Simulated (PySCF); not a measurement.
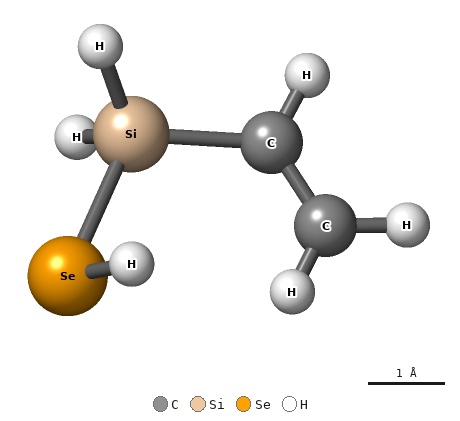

This is the input geometry for a relaxation of C$_{2}$H$_{6}$SeSi. A ball-and-stick model, seen from a free direction.

The start comes from GFN2-xTB. Its atoms were then displaced at random by about 0.01 Å.

These are results of PBE0-D3(BJ)/def2-SVP geometry optimisation, gas phase (PySCF), not measurements.

```xyz
10

C    -1.1727   -1.1275    0.0834
C    -1.0231    0.2054    0.0605
Si    0.6267    1.0769    0.1987
Se    2.3868   -0.4466    0.0527
H    -2.1692   -1.5688   -0.0040
H    -0.3628   -1.7773    0.1687
H    -1.8738    0.8514   -0.0271
H     0.8319    2.0511   -0.8835
H     0.8503    1.6925    1.5377
H     1.9563   -0.9781   -1.2082
```

Q: Where does the relaxation end?

A: The largest move after the best rigid fit is that of H10, 0.17 Å. Largest moves by element: H 0.17 Å, Se 0.10 Å, Si 0.06 Å, C 0.04 Å. Near-neighbour distances that change, for instance: C1–H6 1.042 → 1.097 Å, Si3–Se4 2.332 → 2.289 Å, Se4–H10 1.434 → 1.472 Å, C2–H7 1.072 → 1.099 Å. Bond angles that change, for instance: Se4–Si3–H8 106.3° → 110.3°, H8–Si3–H9 111.5° → 108.4°, C1–C2–H7 120.8° → 118.5°. The energy falls by 3.11 kcal/mol in 6 geometry steps.

The structure at the end:

```xyz
10

C    -1.2132   -1.1175    0.0781
C    -1.0164    0.2046    0.0860
Si    0.6605    1.0225    0.1917
Se    2.3670   -0.5012    0.1307
H    -2.2167   -1.5524    0.0148
H    -0.3729   -1.8199    0.1398
H    -1.8932    0.8654    0.0267
H     0.8127    2.0144   -0.9156
H     0.8414    1.7350    1.4919
H     2.0811   -0.8719   -1.2652
```

The end point in the same view:

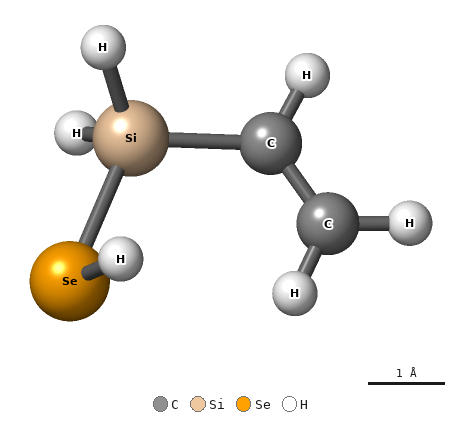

Cost: the PBE0-D3(BJ)/def2-SVP geometry optimisation behind this (10 atoms in its input) took 29 s on one thread of Arm Neoverse V2, with a peak memory of 0.43 GiB. The host was shared with other jobs, which can slow a run.
